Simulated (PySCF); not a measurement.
# Geometry relaxation, with input and output: CH₉F₃Si₄

System: CH₉F₃Si₄.
Method: PBE0-D3(BJ)/def2-SVP geometry optimisation, gas phase (PySCF 2.14.0).

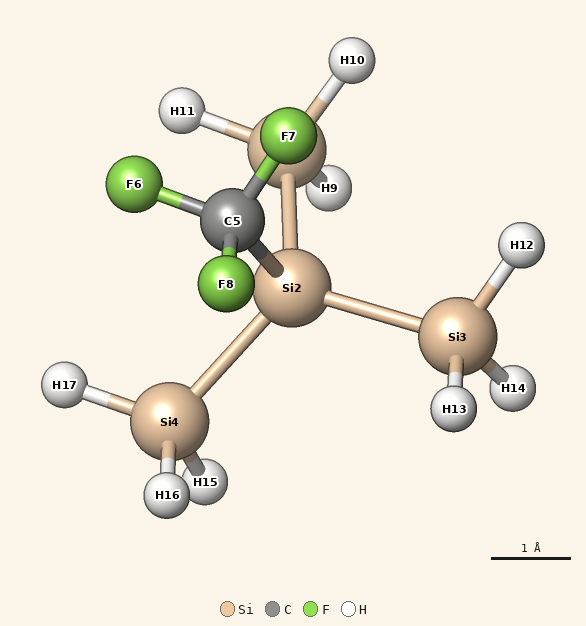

*The structure as given in the input (ball-and-stick view, seen at a tilt; atoms are numbered from 1 in the order of the input).*

### Input file
```
{"job": {"xc": "PBE0", "basis": "def2-SVP", "d3": "d3bj", "grid": 2, "kind": "geom", "shake": 0.01}, "charge": 0, "multiplicity": 1}
Si     2.089032    -0.322679     1.152831
Si     0.017126    -0.172595     0.003268
Si    -1.902653    -0.841245     1.193951
Si     0.099660    -0.686570    -2.286598
C     -0.249163     1.771128    -0.077107
F      0.738331     2.429243    -0.729434
F     -0.294849     2.346424     1.159542
F     -1.379586     2.133026    -0.696191
H      2.416198    -1.710527     1.287123
H      1.999517     0.254217     2.512501
H      3.157279     0.370354     0.457741
H     -1.939020    -0.274089     2.559291
H     -3.165105    -0.494955     0.515525
H     -1.843196    -2.295120     1.340134
H      0.276918    -2.144464    -2.402462
H     -1.184341    -0.353894    -2.966668
H      1.154338    -0.008451    -3.003359
```

The first line tells a small driver script what to run in PySCF; the rest is the geometry in Å.

Run as:
```bash
OMP_NUM_THREADS=1 python <driver script> task.json out
```

### What the program printed
```
step   0  E = -1499.57809580  max force = 0.024488
step   1  E = -1499.58679050  max force = 0.009233
step   2  E = -1499.58718592  max force = 0.002751
step   3  E = -1499.58732192  max force = 0.001095
step   4  E = -1499.58737432  max force = 0.001094
step   5  E = -1499.58741778  max force = 0.000814
step   6  E = -1499.58742608  max force = 0.000490
step   7  E = -1499.58742773  max force = 0.000133
optimisation converged
```

### Trajectory as extended XYZ (Å, eV, eV/Å), 8 frames, from step=0 to step=7
```
17
Properties=species:S:1:pos:R:3:forces:R:3 step=0 energy=-40805.59843
Si    2.0890   -0.3227    1.1528   -0.9750   0.4926   0.1319
Si    0.0171   -0.1726    0.0033    0.0752   0.9441   0.0455
Si   -1.9026   -0.8413    1.1940    0.2787   0.0039  -0.0235
Si    0.0997   -0.6866   -2.2866   -0.8400  -0.4660   0.3720
C    -0.2492    1.7711   -0.0771    0.3114   1.2109   0.4040
F     0.7383    2.4292   -0.7294   -0.0229  -0.5078   0.0909
F    -0.2949    2.3464    1.1595   -0.0459  -0.5464  -0.4328
F    -1.3796    2.1330   -0.6962   -0.2185  -0.2952  -0.0068
H     2.4162   -1.7105    1.2871    0.3402  -1.2592   0.0791
H     1.9995    0.2542    2.5125   -0.1918   0.1359   0.2228
H     3.1573    0.3704    0.4577    0.5089   0.3924  -0.5708
H    -1.9390   -0.2741    2.5593    0.1484   0.2368   0.2002
H    -3.1651   -0.4950    0.5155   -0.1871   0.1675  -0.3109
H    -1.8432   -2.2951    1.3401    0.0070  -0.6651   0.0294
H     0.2769   -2.1445   -2.4025    0.1305  -0.4290  -0.0689
H    -1.1843   -0.3539   -2.9667   -0.1306   0.0888   0.1186
H     1.1543   -0.0084   -3.0034    0.8117   0.4959  -0.2805
17
Properties=species:S:1:pos:R:3:forces:R:3 step=1 energy=-40805.83503
Si    2.0379   -0.3140    1.1513   -0.0368   0.1353   0.0011
Si    0.0187   -0.0414    0.0069   -0.0789  -0.0664  -0.0227
Si   -1.8247   -0.9021    1.1728    0.0507   0.1077  -0.0068
Si    0.0797   -0.7495   -2.2285    0.0035   0.0264   0.1048
C    -0.2782    1.8887   -0.0833   -0.1312  -0.4748  -0.1596
F     0.7151    2.5045   -0.7374   -0.0126   0.1549   0.0343
F    -0.3730    2.4372    1.1314    0.0194   0.1652   0.0744
F    -1.4218    2.1620   -0.7371    0.0930   0.1222   0.0350
H     2.3781   -1.7544    1.2676    0.0166  -0.1794   0.0007
H     1.9043    0.2714    2.5198    0.0317   0.0114  -0.0145
H     3.1121    0.3851    0.3886    0.0583   0.0297   0.0198
H    -1.8274   -0.2953    2.5385   -0.0737  -0.0134  -0.0009
H    -3.0673   -0.5359    0.4280   -0.0171  -0.0048   0.0534
H    -1.7404   -2.3866    1.2959    0.0416  -0.0354  -0.0249
H     0.2961   -2.2241   -2.3225    0.0067  -0.0133   0.0464
H    -1.2226   -0.4026   -2.8700    0.0084   0.0143  -0.0438
H     1.2044   -0.0413   -2.9025    0.0205   0.0203  -0.0966
17
Properties=species:S:1:pos:R:3:forces:R:3 step=2 energy=-40805.84579
Si    2.0402   -0.3159    1.1482    0.0042   0.0175  -0.0168
Si    0.0150   -0.0353    0.0053   -0.0369   0.0226  -0.0006
Si   -1.8248   -0.8992    1.1727    0.0231   0.0264   0.0099
Si    0.0847   -0.7482   -2.2264    0.0184   0.0171   0.0219
C    -0.2868    1.8923   -0.0838   -0.0843   0.0388  -0.0919
F     0.7034    2.5272   -0.7259    0.0982  -0.0166  -0.0534
F    -0.3824    2.4506    1.1293   -0.0166  -0.0224   0.1415
F    -1.4238    2.1852   -0.7382    0.0040  -0.0535   0.0001
H     2.3665   -1.7694    1.2568   -0.0182  -0.0177  -0.0106
H     1.9174    0.2650    2.5189    0.0126   0.0044  -0.0023
H     3.1277    0.3788    0.3957    0.0078  -0.0003   0.0177
H    -1.8489   -0.3071    2.5443   -0.0287  -0.0047  -0.0043
H    -3.0771   -0.5474    0.4388   -0.0102   0.0002   0.0182
H    -1.7164   -2.3851    1.2815    0.0260  -0.0069  -0.0171
H     0.3036   -2.2246   -2.2916    0.0034  -0.0053   0.0299
H    -1.2146   -0.4136   -2.8825    0.0110   0.0043  -0.0170
H     1.2073   -0.0517   -2.9235   -0.0138  -0.0039  -0.0250
17
Properties=species:S:1:pos:R:3:forces:R:3 step=3 energy=-40805.84949
Si    2.0383   -0.3131    1.1439    0.0126  -0.0399  -0.0175
Si    0.0109   -0.0233    0.0038   -0.0059   0.0381   0.0095
Si   -1.8235   -0.8949    1.1717    0.0080  -0.0273   0.0096
Si    0.0896   -0.7452   -2.2230    0.0155  -0.0083  -0.0127
C    -0.2931    1.8998   -0.0837   -0.0115   0.0563  -0.0168
F     0.7041    2.5355   -0.7188   -0.0084  -0.0148   0.0088
F    -0.3943    2.4494    1.1366   -0.0120  -0.0191  -0.0135
F    -1.4268    2.1925   -0.7424    0.0334  -0.0088   0.0204
H     2.3455   -1.7751    1.2419   -0.0182   0.0430  -0.0069
H     1.9260    0.2618    2.5176    0.0010  -0.0008   0.0047
H     3.1368    0.3742    0.3994   -0.0107  -0.0100   0.0064
H    -1.8642   -0.3161    2.5482    0.0019   0.0004  -0.0016
H    -3.0842   -0.5568    0.4465   -0.0032   0.0002  -0.0035
H    -1.6896   -2.3808    1.2655    0.0064   0.0048  -0.0053
H     0.3113   -2.2227   -2.2576    0.0010  -0.0017   0.0083
H    -1.2060   -0.4234   -2.8932    0.0053  -0.0033  -0.0017
H     1.2102   -0.0605   -2.9369   -0.0153  -0.0088   0.0118
17
Properties=species:S:1:pos:R:3:forces:R:3 step=4 energy=-40805.85091
Si    2.0333   -0.3116    1.1395    0.0050  -0.0248  -0.0040
Si    0.0071   -0.0103    0.0028   -0.0066   0.0562   0.0012
Si   -1.8200   -0.8964    1.1699   -0.0005  -0.0290   0.0035
Si    0.0937   -0.7470   -2.2184    0.0019  -0.0191  -0.0092
C    -0.2976    1.9126   -0.0835    0.0128   0.0383   0.0158
F     0.7041    2.5498   -0.7104   -0.0222  -0.0142   0.0188
F    -0.4065    2.4567    1.1394    0.0006  -0.0138  -0.0324
F    -1.4268    2.2077   -0.7465    0.0107  -0.0012  -0.0021
H     2.3233   -1.7763    1.2283   -0.0051   0.0199   0.0000
H     1.9294    0.2572    2.5165   -0.0017  -0.0027   0.0034
H     3.1382    0.3677    0.3985   -0.0044  -0.0046  -0.0035
H    -1.8683   -0.3266    2.5496    0.0097   0.0004   0.0012
H    -3.0864   -0.5688    0.4492    0.0018  -0.0021  -0.0065
H    -1.6664   -2.3811    1.2527   -0.0018   0.0035   0.0007
H     0.3187   -2.2247   -2.2295    0.0002   0.0005  -0.0009
H    -1.1987   -0.4370   -2.8998   -0.0009  -0.0056   0.0019
H     1.2140   -0.0706   -2.9388    0.0006  -0.0017   0.0121
17
Properties=species:S:1:pos:R:3:forces:R:3 step=5 energy=-40805.85210
Si    2.0245   -0.3089    1.1339   -0.0036   0.0025   0.0060
Si    0.0002    0.0122    0.0014   -0.0089   0.0419  -0.0064
Si   -1.8141   -0.9015    1.1667   -0.0031  -0.0123  -0.0027
Si    0.0994   -0.7519   -2.2099   -0.0096  -0.0142  -0.0001
C    -0.3051    1.9348   -0.0846    0.0330  -0.0059   0.0365
F     0.7041    2.5727   -0.6975   -0.0116  -0.0023   0.0076
F    -0.4265    2.4729    1.1397   -0.0030  -0.0011  -0.0305
F    -1.4257    2.2326   -0.7584   -0.0150   0.0080  -0.0134
H     2.2909   -1.7772    1.2112    0.0068  -0.0097   0.0053
H     1.9324    0.2510    2.5155   -0.0019  -0.0018   0.0006
H     3.1378    0.3577    0.3951    0.0025   0.0010  -0.0076
H    -1.8687   -0.3439    2.5510    0.0090  -0.0014   0.0029
H    -3.0878   -0.5899    0.4514    0.0029  -0.0035  -0.0044
H    -1.6332   -2.3838    1.2353   -0.0060   0.0000   0.0045
H     0.3302   -2.2288   -2.1888    0.0004   0.0012  -0.0064
H    -1.1888   -0.4610   -2.9074   -0.0034  -0.0058   0.0032
H     1.2217   -0.0855   -2.9350    0.0116   0.0033   0.0048
17
Properties=species:S:1:pos:R:3:forces:R:3 step=6 energy=-40805.85232
Si    2.0208   -0.3072    1.1331   -0.0032   0.0057   0.0030
Si   -0.0028    0.0214    0.0011   -0.0061   0.0132  -0.0042
Si   -1.8118   -0.9045    1.1657   -0.0006   0.0003  -0.0022
Si    0.1014   -0.7550   -2.2061   -0.0059  -0.0030   0.0018
C    -0.3080    1.9435   -0.0868    0.0184  -0.0111   0.0252
F     0.7047    2.5809   -0.6940   -0.0024   0.0012   0.0029
F    -0.4369    2.4820    1.1360    0.0007   0.0023  -0.0138
F    -1.4246    2.2413   -0.7673   -0.0147   0.0040  -0.0153
H     2.2806   -1.7769    1.2089    0.0049  -0.0083   0.0040
H     1.9324    0.2509    2.5157   -0.0007   0.0005  -0.0001
H     3.1365    0.3544    0.3933    0.0022   0.0012  -0.0036
H    -1.8663   -0.3508    2.5517    0.0034  -0.0017   0.0018
H    -3.0880   -0.5992    0.4522    0.0010  -0.0021  -0.0008
H    -1.6224   -2.3858    1.2309   -0.0028  -0.0007   0.0025
H     0.3354   -2.2311   -2.1753    0.0011   0.0002  -0.0035
H    -1.1857   -0.4721   -2.9089   -0.0017  -0.0034   0.0016
H     1.2255   -0.0906   -2.9306    0.0064   0.0016   0.0008
17
Properties=species:S:1:pos:R:3:forces:R:3 step=7 energy=-40805.85237
Si    2.0193   -0.3053    1.1342   -0.0005   0.0028  -0.0005
Si   -0.0041    0.0240    0.0012   -0.0033  -0.0059  -0.0003
Si   -1.8111   -0.9057    1.1662    0.0008   0.0047  -0.0001
Si    0.1023   -0.7570   -2.2044   -0.0009   0.0031   0.0006
C    -0.3091    1.9457   -0.0897    0.0044  -0.0039   0.0068
F     0.7056    2.5821   -0.6942    0.0035   0.0015  -0.0015
F    -0.4427    2.4868    1.1310   -0.0026   0.0011  -0.0030
F    -1.4233    2.2421   -0.7757   -0.0043   0.0001  -0.0050
H     2.2789   -1.7753    1.2127    0.0009  -0.0016   0.0019
H     1.9313    0.2546    2.5161    0.0000   0.0021  -0.0003
H     3.1354    0.3543    0.3928    0.0005   0.0004   0.0000
H    -1.8644   -0.3529    2.5527   -0.0005  -0.0009   0.0004
H    -3.0882   -0.6030    0.4533   -0.0003  -0.0003   0.0012
H    -1.6198   -2.3867    1.2315    0.0004  -0.0008   0.0001
H     0.3386   -2.2326   -2.1720    0.0014  -0.0009   0.0000
H    -1.1848   -0.4778   -2.9087    0.0002  -0.0014   0.0003
H     1.2271   -0.0919   -2.9277    0.0003  -0.0002  -0.0007
```

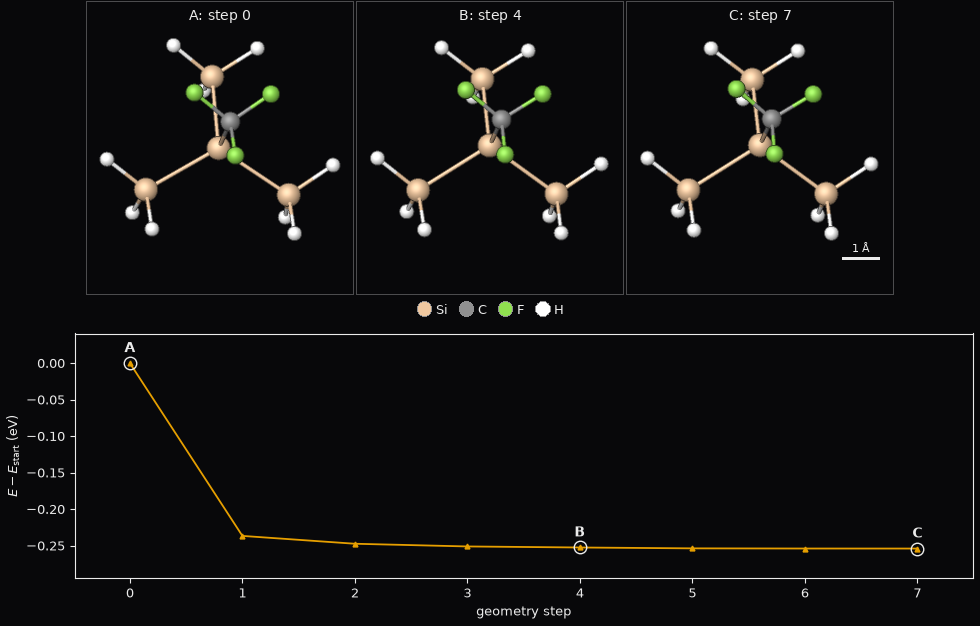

*Frames of the relaxation (ball-and-stick view, seen at a tilt) above the curves, on which the letters mark them (steps are counted from 0).*

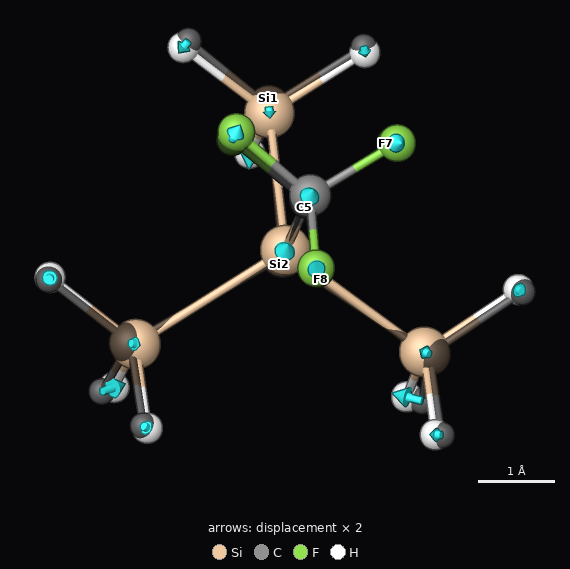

*Start (faint) and end (solid) with the displacements as teal arrows, magnified 2 times (ball-and-stick view, seen at a tilt). The two geometries are laid on each other by the best rigid fit.*

After 7 geometry steps the energy has fallen by 0.254 eV. Largest force component: 1.3 eV/Å at the start, 0.0068 eV/Å at the end. The largest moves after the best rigid fit, 0.23 Å, are those of H9 and H14. Largest moves by element: H 0.23 Å, Si 0.20 Å, C 0.18 Å, F 0.17 Å. Among the contacts that change: Si1–H9 1.432 → 1.495 Å, Si4–H17 1.444 → 1.494 Å, Si1–H11 1.451 → 1.493 Å, Si3–H14 1.462 → 1.495 Å. Among the angles that change: Si4–Si2–C5 100.5° → 107.0°, Si3–Si2–C5 101.0° → 107.1°, Si1–Si2–C5 101.6° → 107.2°. (Atoms are counted from 1 in the order of the input.)

### Results in brief

```csv
quantity,value
outcome,converged
total energy,−1499.587428 hartree
dipole moment,1.91 D
point group,C3
hardware,"1 CPU thread, shared host"
wall time,2.8 min
peak memory,0.87 GiB
```

Hardware used: one thread of Arm Neoverse V1. The machine was shared with other jobs.
